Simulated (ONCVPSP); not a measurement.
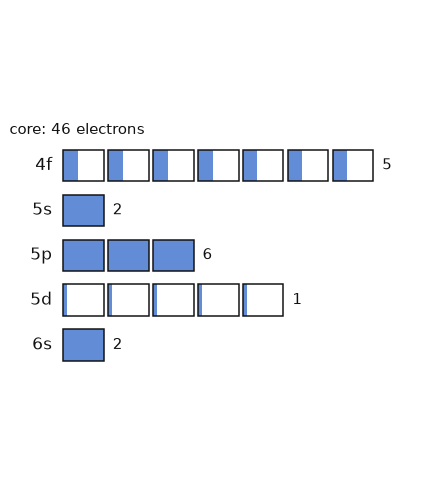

**Figure 1.** The valence shells of the reference configuration: a box for each of the 2l + 1 orbitals, shaded by the share of the shell that is filled, with the electron count at the right.

# Sm: pseudopotential generation

System: samarium (Sm, Z = 62), core [Kr] 4d10, reference valence 4f5 5s2 5p6 5d1 6s2, valence charge 16.
Method: ONCV potential, PBEsol, scalar-relativistic, made with ONCVPSP 4.0.1.

## The input
```
# ATOM AND REFERENCE CONFIGURATION
# atsym  z   nc   nv     iexc    psfile
  Sm 62.00    9    5  -116133      upf
#
#   n    l    f
    1    0    2.00
    2    0    2.00
    2    1    6.00
    3    0    2.00
    3    1    6.00
    3    2   10.00
    4    0    2.00
    4    1    6.00
    4    2   10.00
    4    3    5.00
    5    0    2.00
    5    1    6.00
    5    2    1.00
    6    0    2.00
#
# PSEUDOPOTENTIAL AND OPTIMIZATION
# lmax
    3
#
#   l,   rc,      ep,       ncon, nbas, qcut
    0    2.35    0.00    3    6    3.90
    1    2.35    0.00    5    9    7.20
    2    3.45    0.00    4    9    3.50
    3    1.65    0.00    4    9   10.10
#
# LOCAL POTENTIAL
# lloc, lpopt,  rc(5),   dvloc0
    4    5    1.25    4.00
#
# VANDERBILT-KLEINMAN-BYLANDER PROJECTORs
# l, nproj, debl
    0    4    0.40
    1    1    2.80
    2    2    3.80
    3    1    1.90
#
# MODEL CORE CHARGE
# icmod, fcfact, rcfact
    3    5.25    1.55
#
# LOG DERIVATIVE ANALYSIS
# epsh1, epsh2, depsh
   -3.00    5.00    0.02
#
# OUTPUT GRID
# rlmax, drl
    6.00    0.01
#
# TEST CONFIGURATIONS
# ncnf
    4
# nvcnf
#   n    l    f
    5
    4    3    6.00
    5    0    2.00
    5    1    6.00
    5    2    0.00
    6    0    2.00
#
    5
    4    3    6.00
    5    0    2.00
    5    1    6.00
    5    2    0.00
    6    0    1.00
#
    5
    4    3    6.00
    5    0    2.00
    5    1    6.00
    5    2    0.00
    6    0    0.00
#
    5
    4    3    4.00
    5    0    2.00
    5    1    6.00
    5    2    0.00
    6    0    0.00
#
```

Hardware: 1 CPU thread, shared host.

Command:
```bash
oncvpsp.x < Sm.dat > Sm.out
```

## Output (extracts)
```
ONCVPSP  (Optimized Norm-Conservinng Vanderbilt PSeudopotential)
scalar-relativistic version 4.0.1

#   n    l    f        energy (Ha)
    1    0    2.00    -1.7149564E+03
    2    0    2.00    -2.8045968E+02
    2    1    6.00    -2.5022758E+02
    3    0    2.00    -6.1662092E+01
    3    1    6.00    -5.2213229E+01
    3    2   10.00    -3.9415281E+01
    4    0    2.00    -1.2449074E+01
    4    1    6.00    -9.3382173E+00
    4    2   10.00    -4.9734848E+00
    4    3    5.00    -2.9391816E-01
    5    0    2.00    -1.7176812E+00
    5    1    6.00    -9.5562711E-01
    5    2    1.00    -1.0147485E-01
    6    0    2.00    -1.4769066E-01

Reference configufation results
  iterations    31
  all-electron total energy (Ha)   -1.04234258D+04

Begin loop to  construct optimized pseudo wave functions
and semi-local pseudopoentials for all angular momenta

   Wellstate for l =  0  n =  7
     eigenvalue =   0.2523
     asymptotic potential =   0.7523
     half-point radius =  8.2257

   Wellstate for l =  0  n =  8
     eigenvalue =   0.6523
     asymptotic potential =   1.1523
     half-point radius =  8.4250

Calculating optimized projector #   1

 for l=   0

    Fraction of norm inside rc  0.966748
    Optimizing pswf for qcut=   3.91 a_B^-1,  ecut=   7.63 Ha
    Residual kinetic energy error=  6.27D-05 Ha

    Energy error per electron        Cutoff
         Ha          eV             Ha
         0.01000     0.27211        2.55
         0.00100     0.02721        3.89
         0.00010     0.00272        7.17
         0.00001     0.00027       20.63

Calculating optimized projector #   2

 for l=   0

    Fraction of norm inside rc  0.078265
    Optimizing pswf for qcut=   3.91 a_B^-1,  ecut=   7.63 Ha
    Residual kinetic energy error=  1.47D-04 Ha

    Energy error per electron        Cutoff
         Ha          eV             Ha
         0.01000     0.27211        2.18
         0.00100     0.02721        4.51
         0.00010     0.00272        8.56
         0.00001     0.00027       22.39

Calculating optimized projector #   3

 for l=   0

    Fraction of norm inside rc  0.079438
    Optimizing pswf for qcut=   3.91 a_B^-1,  ecut=   7.63 Ha
    Residual kinetic energy error=  2.21D-04 Ha

    Energy error per electron        Cutoff
         Ha          eV             Ha
         0.01000     0.27211        2.36
         0.00100     0.02721        5.53
         0.00010     0.00272        9.08
         0.00001     0.00027       22.08

Calculating optimized projector #   4

 for l=   0

    Fraction of norm inside rc  0.077119
    Optimizing pswf for qcut=   3.91 a_B^-1,  ecut=   7.63 Ha
    Residual kinetic energy error=  3.61D-04 Ha

    Energy error per electron        Cutoff
         Ha          eV             Ha
         0.01000     0.27211        2.57
         0.00100     0.02721        6.35
         0.00010     0.00272        9.44
         0.00001     0.00027       21.04

Calculating optimized projector #   1

 for l=   1

    Fraction of norm inside rc  0.897218
    Optimizing pswf for qcut=   7.19 a_B^-1,  ecut=  25.86 Ha
    Residual kinetic energy error=  9.41D-08 Ha

    Energy error per electron        Cutoff
         Ha          eV             Ha
         0.01000     0.27211       10.38
         0.00100     0.02721       15.41
         0.00010     0.00272       18.86
         0.00001     0.00027       21.55

   Wellstate for l =  2  n = 10
     eigenvalue =   3.6985
     asymptotic potential =   4.1985
     half-point radius =  6.2541

Calculating optimized projector #   1

 for l=   2

    Fraction of norm inside rc  0.736542
    Optimizing pswf for qcut=   3.50 a_B^-1,  ecut=   6.12 Ha
    Residual kinetic energy error=  1.02D-04 Ha

    Energy error per electron        Cutoff
         Ha          eV             Ha
         0.01000     0.27211        3.95
         0.00100     0.02721        5.09
         0.00010     0.00272        6.17
         0.00001     0.00027       22.73

Calculating optimized projector #   2

 for l=   2

    Fraction of norm inside rc  0.169211
    Optimizing pswf for qcut=   3.50 a_B^-1,  ecut=   6.12 Ha
    Residual kinetic energy error=  4.71D-02 Ha

    Energy error per electron        Cutoff
         Ha          eV             Ha
         0.01000     0.27211        7.79
         0.00100     0.02721       29.17
         0.00010     0.00272       34.63
         0.00001     0.00027       46.63

Calculating optimized projector #   1

 for l=   3

    Fraction of norm inside rc  0.913742
    Optimizing pswf for qcut=  10.11 a_B^-1,  ecut=  51.09 Ha
    Residual kinetic energy error=  3.43D-05 Ha

    Energy error per electron        Cutoff
         Ha          eV             Ha
         0.01000     0.27211       39.68
         0.00100     0.02721       44.82
         0.00010     0.00272       48.87
         0.00001     0.00027       97.39

Construct Vanderbilt / Kleinmman-Bylander projectors

B matrix Hermiticity error, ll=   0
   1   2    1.2315E-04
   1   3   -1.4853E-04
   2   3    1.0464E-05
   1   4    1.7068E-04
   2   4   -2.0664E-05
   3   4    1.0363E-05

  Orthonormal projector coefficients -1.6349E+01  1.1832E+01  4.2429E+00  8.1243E-01

B matrix Hermiticity error, ll=   2
   1   2    1.4087E-04

  Orthonormal projector coefficients  3.4468E+00 -1.3537E+00

Model core correction analysis
  based on d2Exc/dn_idn_j

d2excae - all-electron derivatives

   -1.973938D-02   -1.283853D-02   -9.757208D-03   -3.494900D-03
   -1.235656D-03
   -1.283824D-02   -2.545801D-02   -2.233818D-02   -8.606026D-03
   -1.595300D-03
   -9.756994D-03   -2.233819D-02   -2.247945D-02   -1.214055D-02
   -2.759004D-03
   -3.494757D-03   -8.605950D-03   -1.214033D-02   -1.775944D-02
   -1.499211D-02
   -1.235549D-03   -1.595197D-03   -2.758660D-03   -1.498690D-02
   -2.474088D-02

d2excps - pseudofunction derivatives with no core correction

   -4.658106D-02   -2.799371D-02   -1.653615D-02   -3.722264D-03
   -2.311882D-03
   -2.799378D-02   -3.110635D-02   -2.088279D-02   -7.410636D-03
   -2.389314D-03
   -1.653665D-02   -2.088266D-02   -2.363396D-02   -1.218554D-02
   -2.632491D-03
   -3.722166D-03   -7.410373D-03   -1.218513D-02   -1.923593D-02
   -1.520667D-02
   -2.311899D-03   -2.389598D-03   -2.632123D-03   -1.520154D-02
   -2.482368D-02

rms 2nd derivative error    7.261106E-03

rmatch, rhocmatch    0.9278   12.9682

Teter function model core charge with specified parameters

d2excps - pseudofunction derivatives with core correction

   -2.432223D-02   -1.584893D-02   -1.080952D-02   -3.113378D-03
   -1.398426D-03
   -1.584897D-02   -1.662878D-02   -1.584120D-02   -6.759439D-03
   -1.221459D-03
   -1.080943D-02   -1.584096D-02   -1.963055D-02   -1.159485D-02
   -2.399300D-03
   -3.113205D-03   -6.759150D-03   -1.159441D-02   -1.919429D-02
   -1.518951D-02
   -1.398323D-03   -1.221323D-03   -2.398934D-03   -1.518439D-02
   -2.471416D-02

rms 2nd derivative error    2.981792E-03

Pseudoatom total energy  -79.790136

Diagnostic tests using Vanderbilt-Kleinman-Bylander pseudopotentials
  1 or more projectors used as specified by nproj input data

   l    rcore       rmatch      e in        delta e   norm test  slope test

   0   2.3590098   2.4306345  -1.7176812   0.0000144   1.0001687   1.0001657
   0   2.3590098   2.4306345  -0.1476907   0.0000046   1.0000475   0.9999979
   0   2.3590098   2.4306345   0.2523093   0.0000614   1.0001288   1.0001288
   0   2.3590098   2.4306345   0.6523093   0.0000770   1.0001397   1.0001397

   1   2.3590098   2.4306345  -0.9556271  -0.0000009   0.9999977   1.0000004

   2   3.4593979   3.5644327  -0.1014749  -0.0000004   0.9999168   0.9999168
   2   3.4593979   3.5644327   3.6985252   0.0000443   0.9999639   0.9999639

   3   1.6574823   1.7078070  -0.2939182  -0.0000004   0.9999989   1.0000044

 Testing for bound ghosts
   n   l    E NL Schr. Eq   E Basis Diag.   E Cutoff

   1   0       -1.717667       -1.717666     47.61
   2   0       -0.147686       -0.129101     47.61

   2   1       -0.955628       -0.955614     54.63

   3   2       -0.101475       -0.101222     37.05

   4   3       -0.293919       -0.293591    141.77

 Testing for highly-localized positive-energy ghosts
       l    <radius>/rc     E Basis Diag.   E Cutoff

       0        0.143856        1.359724     47.61  WARNING - GHOST(+)

       0        0.984509        9.531536     47.61  WARNING - GHOST(+)

       2        0.948607        5.569246     37.05  WARNING - GHOST(+)

Test configuration 0

   n   l     f        eae           eps        diff
   1   0  2.0000-1714.95641910
   2   0  2.0000 -280.45967761
   2   1  6.0000 -250.22758041
   3   0  2.0000  -61.66209163
   3   1  6.0000  -52.21322947
   3   2 10.0000  -39.41528093
   4   0  2.0000  -12.44907391
   4   1  6.0000   -9.33821727
   4   2 10.0000   -4.97348476
   4   3  5.0000   -0.29391816   -0.29391856   -4.02D-07
   5   0  2.0000   -1.71768118   -1.71766673    1.44D-05
   5   1  6.0000   -0.95562711   -0.95562797   -8.53D-07
   5   2  1.0000   -0.10147485   -0.10147524   -3.85D-07
   6   0  2.0000   -0.14769066   -0.14768606    4.60D-06

    Total energies and differences
      AE_ref= -1.04234258D+04  AE_tst= -1.04234258D+04  dif=  0.00D+00
      PS_ref= -7.97901359D+01  PS_tst= -7.97901359D+01  dif= -9.71D-12
      PSP excitation error=  9.71D-12

Test configuration 1

psatom: WARNING lschvkbb convergence error n,l,iter=   4   3   1
ea(ii),et,emin,emax -9.220479E-02 -1.014253E-01 -1.014253E-01 -1.014253E-01
run_config: WARNING for fully non-local PS atom, stg. 2
 WARNING no output for configuration 2

Test configuration 2

   n   l     f        eae           eps        diff
   1   0  2.0000-1714.95616508
   2   0  2.0000 -280.43888387
   2   1  6.0000 -250.21002372
   3   0  2.0000  -61.60855390
   3   1  6.0000  -52.16039869
   3   2 10.0000  -39.36562733
   4   0  2.0000  -12.41236731
   4   1  6.0000   -9.30750280
   4   2 10.0000   -4.95328144
   4   3  6.0000   -0.31664111   -0.32817892   -1.15D-02
   5   0  2.0000   -1.81823721   -1.79064571    2.76D-02
   5   1  6.0000   -1.08067787   -1.07387143    6.81D-03
   6   0  1.0000   -0.30927847   -0.30733067    1.95D-03

    Total energies and differences
      AE_ref= -1.04234258D+04  AE_tst= -1.04233158D+04  dif=  1.10D-01
      PS_ref= -7.97901359D+01  PS_tst= -7.96852419D+01  dif=  1.05D-01
      PSP excitation error=  5.14D-03

Test configuration 3

   n   l     f        eae           eps        diff
   1   0  2.0000-1715.22033636
   2   0  2.0000 -280.70129655
   2   1  6.0000 -250.47262991
   3   0  2.0000  -61.86891563
   3   1  6.0000  -52.42080051
   3   2 10.0000  -39.62621867
   4   0  2.0000  -12.67341177
   4   1  6.0000   -9.56881002
   4   2 10.0000   -5.21499389
   4   3  6.0000   -0.57832354   -0.59157867   -1.33D-02
   5   0  2.0000   -2.08300635   -2.05494760    2.81D-02
   5   1  6.0000   -1.34324387   -1.33540329    7.84D-03

    Total energies and differences
      AE_ref= -1.04234258D+04  AE_tst= -1.04229120D+04  dif=  5.14D-01
      PS_ref= -7.97901359D+01  PS_tst= -7.92838441D+01  dif=  5.06D-01
      PSP excitation error=  7.55D-03

Test configuration 4

psatom: WARNING lschvkbb convergence error n,l,iter=   3   2   3
ea(ii),et,emin,emax -1.014752E-01 -1.116228E-01 -1.116228E-01 -1.116228E-01
run_config: WARNING for fully non-local PS atom, stg. 1
 WARNING no output for configuration 5
```

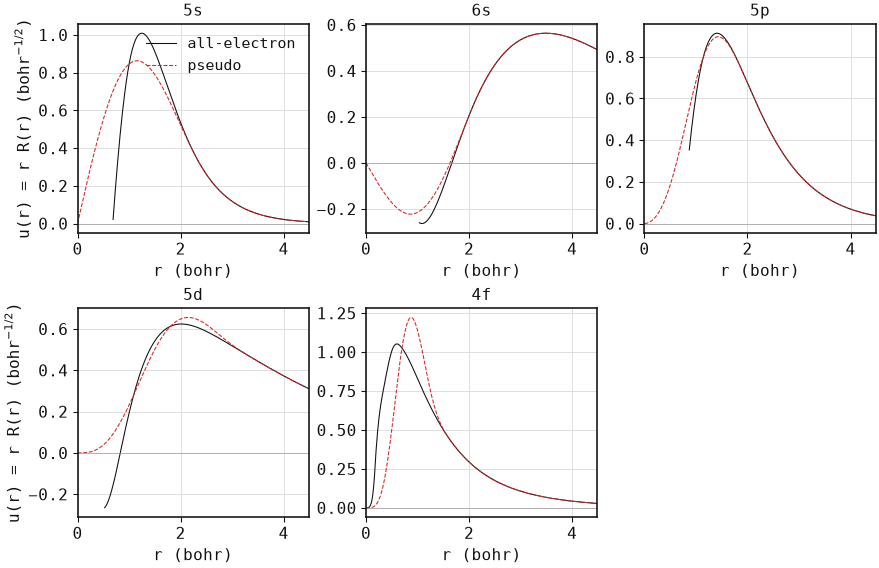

**Figure 2.** Pseudo-waves (dashed) against the all-electron radial functions (solid). The innermost oscillations of some all-electron curves aren't drawn. Reference configuration 4f5 5s2 5p6 5d1 6s2.

- Matching radii: 5s at 2.35 bohr; 6s at 2.35 bohr; 5p at 2.35 bohr; 5d at 3.45 bohr; 4f at 1.65 bohr. The curves merge smoothly, so the plot gives these only roughly.
- Nodes of the pseudo-waves: 5s has no node; 6s has a node at about 1.6 bohr; 5p has no node; 5d has no node; 4f has no node. A node in 6s is expected, since a lower shell of the same l is also in the valence and the two must stay orthogonal.
- Cutoffs needed: 45 Ha (loose) and 49 Ha (tight), as the cutoffs at which the residual kinetic energy of the hardest occupied pseudo-wave falls to 1 and 0.1 mHa per electron.

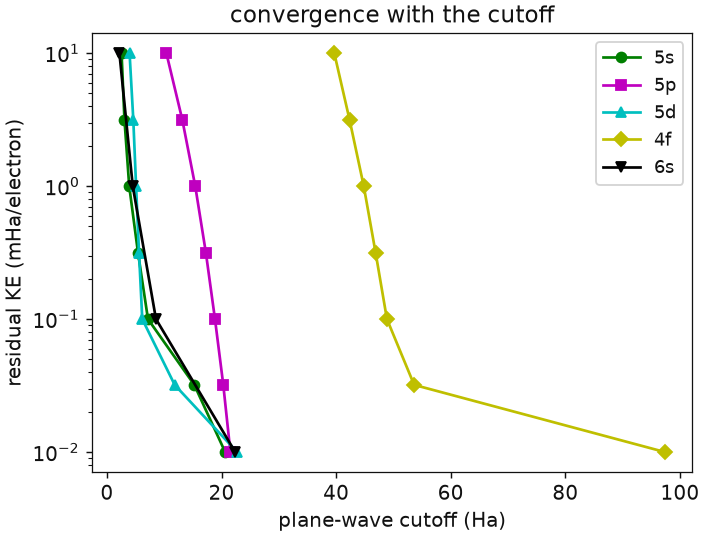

**Figure 3.** Residual kinetic energy of the pseudo-waves (the first of each channel, and further valence shells) beyond the plane-wave cutoff, as the generator prints it.

- Hardest wave at 1 mHa per electron: 4f, with rc = 1.65 bohr and qcut = 10.1 1/bohr. The optimisation minimises, but can't always remove, the kinetic energy above qcut²/2 = 51.0 Ha, and a larger rc would as a rule soften the wave at some cost in transferability.
- Cutoffs for 1 mHa per electron: 4f: 45 Ha; 5p: 15 Ha; 5d: 5.1 Ha; 6s: 4.5 Ha; 5s: 3.9 Ha.
- Cutoffs for the occupied states: 45 Ha for 1 mHa and 49 Ha for 0.1 mHa per electron. The first is set by 4f.

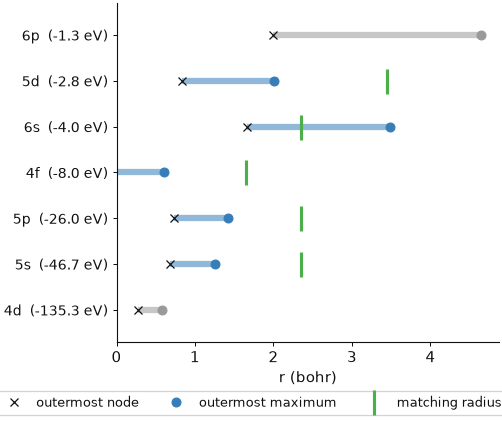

**Figure 4.** Outer shells of the all-electron reference atom: each bar runs from the outermost node (or the nucleus) to the outermost maximum of u(r); the tick is the radius chosen for the pseudo-wave. Shells without a tick have no pseudo-wave of their own. Levels, nodes and maxima are from ld1.x, scalar-relativistic.

- Radii against the shells: 5s: 2.35 bohr, outside the maximum; 5p: 2.35 bohr, outside the maximum; 4f: 1.65 bohr, outside the maximum; 6s: 2.35 bohr, between node and maximum; 5d: 3.45 bohr, outside the maximum.

## Summary

- outcome: generated
- cutoffs needed: 45 Ha and 49 Ha (the cutoffs at which the residual kinetic energy of the hardest occupied pseudo-wave falls to 1 and 0.1 mHa per electron)
- ghost test: no bound ghost flagged; GHOST(+) flagged for s at 37.0 eV, s at 259.4 eV, d at 151.5 eV
- configuration tests: 2 of 4 tests not solved
- rms error of d²Exc/dni dnj: 7.26 mHa without and 2.98 mHa with the model core
- largest excitation error among the tests solved: +205 meV (all-electron minus pseudo) for 4f6 5s2 5p6 5d0 6s0
- range over which the phases arctan(r R′/R) at the test radius agree within 0.05 rad (a looser test near the poles than one of phase shifts): s: over the whole range computed; p: up to about 0.4 Ha; d: up to about 0.6 Ha; f: up to about 0.6 Ha
- wall time: 4.7 s

## Notes

The scattering phases part by more than π/2 and stay apart in p from about 3.4 Ha: a level there is either far displaced or one that only the pseudo-atom has. Warnings of the program, in the generation or the tests: psatom: WARNING lschvkbb convergence error n,l,iter= 3 2 3; psatom: WARNING lschvkbb convergence error n,l,iter= 4 3 1.
